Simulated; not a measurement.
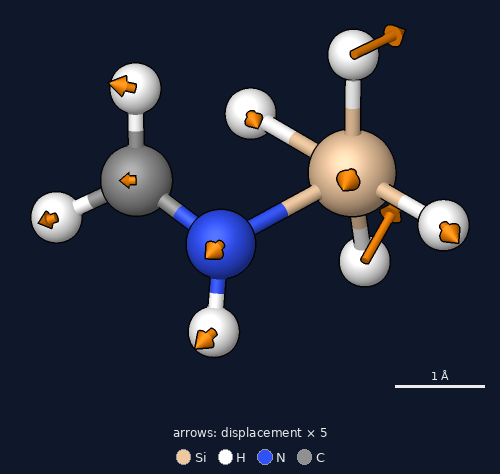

A constrained relaxation of CH$_{7}$NSi. The starting structure is drawn; orange arrows show the displacements, 5 times their true length. The two geometries are superimposed by the best rigid fit.

The picture is a ball-and-stick view, seen face on.

The reaction that was planned forms Si1–N6, H2–C7 and breaks Si1–H2 (atoms numbered from 1 in input order).

Level of theory: RKS PBE0-D4/def2-SVP. Settings: held fixed: the distance between atoms 1 (Si) and 6 (N), the distance between atoms 2 (H) and 7 (C), the distance between atoms 1 (Si) and 2 (H), counting from 1; force threshold 0.04 eV/Å; at most 150 steps.

> Which element moves most?

Hydrogen: up to 0.19 Å, against 0.08 Å for silicon.

> What happened in the run?

The largest moves after the best rigid fit, 0.19 Å, are those of H atoms. By element the largest moves are H 0.19 Å, Si 0.08 Å, N 0.07 Å, C 0.04 Å. Near-neighbour distances that change, for instance: C–N 1.293 → 1.333 Å, H–Si 1.472 → 1.506 Å, H–Si 1.505 → 1.535 Å, C–H 1.075 → 1.094 Å. Bond angles that change, for instance: H–Si–H 157.0° → 137.0°, H–Si–N 103.8° → 113.1°, H–Si–N 94.1° → 102.4°. The energy falls by 15.8 kJ/mol in 10 accepted moves (13 points after the start). Largest force component left free by the constraints: 1.2 eV/Å at the start, 0.033 eV/Å at the end. The line search rejected the trial steps at points 3, 6, 12 of the run, counted from 0.

The PBE0-D4/def2-SVP run behind this (10 atoms in its input) took 19 s on 2 threads of Arm Neoverse V2. The command was `dft run in.yaml --threads 2 --pin off --events-out ev --progress --plain --max-ram 4352MiB`. The host was shared, so the time is rough. The program was a development build.
